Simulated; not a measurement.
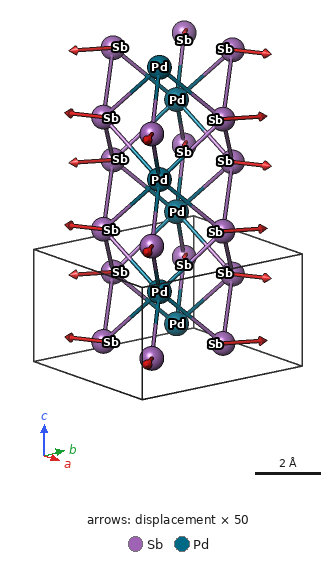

A relaxation of solid Sb3Pd (built on the Ni3Sn (D0_19)_194 type) (coarse preliminary run). The starting structure is drawn; red arrows show the displacements (the part carried along by the change of the cell is left out), 50 times their true length.

The picture is a ball-and-stick view of the cell of the calculation, repeated 1 × 1 × 3 with one cell outlined, seen slightly off an axis.

Case: Ni3Sn (D0_19) type (P6_3/mmc, No. 194).

Method: DFT PBE, scalar-relativistic, plane waves, PAW. Set-up: plane-wave cutoff 420 eV; k-point mesh 3 × 3 × 6; occupations gaussian; smearing width 0.1 eV; no spin polarisation; cell and atoms relaxed; force threshold 0.04 eV/Å; at most 70 steps.

Atoms of which element are displaced furthest, and by how much?

Antimony: up to 0.030 Å, against 0.000 Å for palladium.

What happened in the run?

The largest moves relative to the cell, 0.030 Å, are those of Sb atoms. Pd stays in place. The volume changes by −0.7 %, with a = b 8.323 → 8.303 Å (−0.2 %), c 3.502 → 3.496 Å (−0.2 %). Near-neighbour distances that change, for instance: Sb–Sb 3.189 → 3.156 Å, Pd–Sb 2.765 → 2.783 Å. The space group stays P6_3/mmc (No. 194). After 1 accepted move (3 points after the start) the energy has fallen by 2.7 meV per atom. The largest force component goes from 0.21 to 0.0088 eV/Å. Pressure: −0.08 GPa at the start and −0.12 GPa at the end. The line search rejected the trial step at point 1 of the run, counted from 0. The SCF was repeated once at an unchanged geometry on a basis and grid sized afresh for the cell, which shifted the energy by 0.1 meV per atom at most. The run took 46 s on 1 thread of Intel(R) Xeon(R) Platinum 8259CL CPU @ 2.50GHz (Skylake/Cascade Lake), on a shared host, peak memory 0.6 GiB.
